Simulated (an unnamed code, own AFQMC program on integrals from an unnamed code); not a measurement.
# Ge2H3 (doublet): quantum Monte Carlo beside coupled cluster at scale of all distances = 1.000, cc-pVDZ, part 2 of 2

unnamed code, Gaussian basis, and an in-house AFQMC program on its integrals; all values are calculated; cc-pVDZ, frozen cores. Earlier steps stand in the parts before.

## Step 12: Phaseless AFQMC, CISD trial on UHF

It reads the integrals that the CCSD(T) run on this determinant wrote.

Started as:

```console
> afqmc ham --method phaseless --trial cisd --walkers 60 --populations 1 --least-time 40 --time-step 0.005 --steps-per-block 50 --equilibration-blocks 28 --max-blocks 300 --target-error 0.0004 --factor-cut 1e-05 --start spin_pure --seed 9201 --release-times 0.24,0.51,0.99,1.62,2.4 --release-step 0.03 --release-every 4 --taylor-order 6
```

The program printed:

```text
orbitals 41  electrons 6 5  factors 334 of 784
reference energy -4152.37167851 Eh
CCSD correlation -0.19540332 Eh in 16 cycles, weight of the determinant in the CISD state 0.8639
energy of the start -4152.565636 Eh
 block  time / (1/Eh)  mean weight  energy / Eh
     1     0.250  0.9991  -4152.562921
     2     0.500  1.0002  -4152.564021
     3     0.750  1.0001  -4152.565945
     4     1.000  1.0003  -4152.567719
     5     1.250  1.0005  -4152.569271
     6     1.500  1.0006  -4152.569447
     7     1.750  0.9998  -4152.573425
     8     2.000  0.9992  -4152.572209
     9     2.250  1.0005  -4152.572567
    10     2.500  1.0009  -4152.571787
    11     2.750  0.9996  -4152.571333
    16     4.000  1.0011  -4152.569364
    21     5.250  0.9989  -4152.572293
    26     6.500  0.9988  -4152.569777
    31     7.750  0.9994  -4152.571440
    36     9.000  1.0001  -4152.572711
    41    10.250  1.0003  -4152.571857
    46    11.500  0.9998  -4152.570803
    51    12.750  0.9999  -4152.572100
    56    14.000  1.0004  -4152.571513
    61    15.250  1.0007  -4152.574099
    66    16.500  1.0010  -4152.573620
    71    17.750  0.9998  -4152.571008
    76    19.000  1.0012  -4152.570955
    81    20.250  0.9989  -4152.572029
    86    21.500  0.9994  -4152.576313
    91    22.750  0.9974  -4152.572068
    96    24.000  0.9992  -4152.570582
   101    25.250  0.9998  -4152.570156
   106    26.500  1.0012  -4152.571923
   111    27.750  1.0001  -4152.573357
   116    29.000  1.0005  -4152.575709
   121    30.250  1.0017  -4152.572100
   126    31.500  0.9978  -4152.571969
   131    32.750  0.9999  -4152.577357
   136    34.000  1.0010  -4152.573974
   141    35.250  0.9983  -4152.570044
   146    36.500  0.9987  -4152.568291
   151    37.750  0.9996  -4152.573137
   156    39.000  1.0011  -4152.573093
   161    40.250  0.9996  -4152.571519
   166    41.500  1.0018  -4152.573275
   171    42.750  1.0006  -4152.571828
   176    44.000  0.9985  -4152.574098
   181    45.250  0.9992  -4152.577409
   186    46.500  1.0009  -4152.576761
   191    47.750  1.0010  -4152.572842
   196    49.000  1.0002  -4152.573400
   201    50.250  0.9996  -4152.571322
   206    51.500  0.9995  -4152.571381
blocks merged  error / Eh  count
     1  0.000200  180
     2  0.000258  90
     4  0.000319  45
     8  0.000394  22
    16  0.000485  11
released: time / (1/Eh)  energy / Eh  error  mean overlap
  0.24  -4152.572942  0.000424  1.0036
  0.51  -4152.573100  0.000369  0.9992
  0.99  -4152.573299  0.000408  0.9979
  1.62  -4152.573237  0.000388  0.9850
  2.40  -4152.573336  0.000476  0.9824
energy -4152.572855 +/- 0.000394 Eh
```

Energy -112997.2639 ± 0.0107 eV. Caveats: constraint bias not in the error. The error still grows with block length (0.0087 to 0.0132 eV), so the bar may be too small.

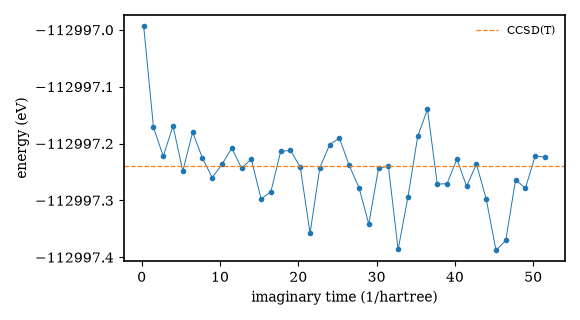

Block energies along the walk.

## Step 13: Free-projection AFQMC, CISD trial on UHF

It reads the integrals that the CCSD(T) run on this determinant wrote.

Started as:

```console
> afqmc ham --method free --trial cisd --walkers 60 --time-step 0.03 --max-blocks 80 --target-error 0.0004 --factor-cut 1e-05 --seed 1029 --times 0,0.21,0.42,0.81,1.2,1.8,2.4,3 --taylor-order 8
```

The program printed:

```text
orbitals 41  electrons 6 5  factors 334 of 784
reference energy -4152.37167851 Eh
CCSD correlation -0.19540332 Eh in 16 cycles, weight of the determinant in the CISD state 0.8639
repeat  energy at the last time / Eh  error
    10  -4152.573687  0.000897
    20  -4152.573413  0.000508
    30  -4152.573587  0.000449
    40  -4152.573187  0.000380
time / (1/Eh)  energy / Eh  error  mean overlap
  0.00  -4152.566933  0.000178  1.1575
  0.21  -4152.569113  0.000202  1.1532
  0.42  -4152.570279  0.000236  1.1609
  0.81  -4152.571748  0.000260  1.1605
  1.20  -4152.572658  0.000220  1.1544
  1.80  -4152.572781  0.000353  1.1737
  2.40  -4152.572823  0.000373  1.1887
  3.00  -4152.573162  0.000369  1.1861
energy -4152.573162 +/- 0.000369 Eh
```

Energy -112997.2722 ± 0.0100 eV. Caveats: remainder of the start not in the error.

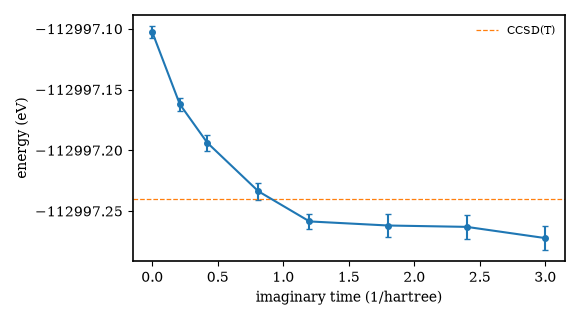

Energy against projection time, with error bars.

## Step 14: AFQMC on the ladder

On the ROHF determinant, counted from CCSD(T) (a yardstick, not exact):

```
                                              level   energy (eV)  from CCSD(T) (kcal/mol)  statistical error (kcal/mol)
                                                 HF  -112991.6970                  +127.77
                                                MP2  -112995.9932                   +28.70
                                               CCSD  -112997.1020                    +3.12
                                            CCSD(T)  -112997.2375                     0.00
Phaseless AFQMC, CISD trial, step 0.005, 60 walkers  -112997.2668                    -0.67                          0.25
```

On the UHF determinant, counted from CCSD(T) (a yardstick, not exact):

```
                                                   level   energy (eV)  from CCSD(T) (kcal/mol)  statistical error (kcal/mol)
                                                      HF  -112991.7896                  +125.69
                                                     MP2  -112995.9789                   +29.09
                                                    CCSD  -112997.1068                    +3.08
                                                 CCSD(T)  -112997.2402                     0.00
     Phaseless AFQMC, CISD trial, step 0.005, 60 walkers  -112997.2639                    -0.55                          0.25
Free-projection AFQMC, CISD trial, step 0.03, 60 walkers  -112997.2722                    -0.74                          0.23
```

The functionals' totals stand on their own zeros and serve differences with other points: PBE -113064.584 eV; r2SCAN -113081.190 eV; PBE0 -113067.631 eV; B3LYP -113084.602 eV; wB97M-V -113075.378 eV; B2PLYP -113058.996 eV.

## Step 15: Outcome

This closing draws on all 2 parts.

| quantity | value |
| --- | --- |
| Phaseless AFQMC, CISD trial on ROHF from CCSD(T) | -0.67 ± 0.25 kcal/mol |
| Phaseless AFQMC, CISD trial on UHF from CCSD(T) | -0.55 ± 0.25 kcal/mol |
| Free-projection AFQMC, CISD trial on UHF from CCSD(T) | -0.74 ± 0.23 kcal/mol |

In words: On ROHF the phaseless walk with the CISD trial lies -0.67 kcal/mol from CCSD(T), within three error bars. On UHF the phaseless walk with the CISD trial lies -0.55 kcal/mol from CCSD(T), within three error bars. Free projection has no constraint; at the last time it gives -0.74 ± 0.23 kcal/mol, and from a start that isn't spin pure other spins can mix in. Error bars are statistical and leave out the constraint, the time step and what remains of the start.
